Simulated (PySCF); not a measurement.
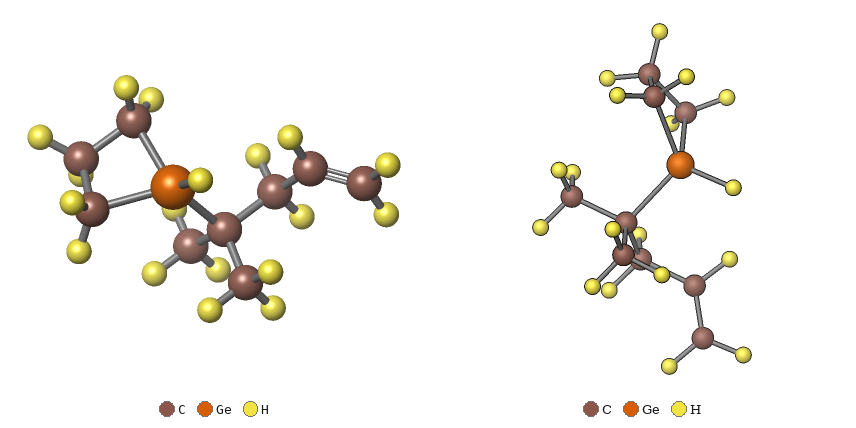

Figure drawn from computed geometries.

Two views of one molecule.

What is the molecular formula?

C9H18Ge, 28 atoms: 9 carbon, 18 hydrogen and 1 germanium.

Write the SMILES.

C=CC[C](C)(C)[GeH]1[CH2]C[CH2]1

Give the symmetry (Schoenflies symbol).

C1.

Name some functional groups or characteristic bonds that it holds.

Among them: alkene.

The PBE0-D3(BJ)/def2-SVP geometry optimisation behind this (28 atoms in its input) took 16 min of wall time on one thread of AMD EPYC, with a peak memory of 1.2 GiB. The host was shared with other jobs, which can slow a run.
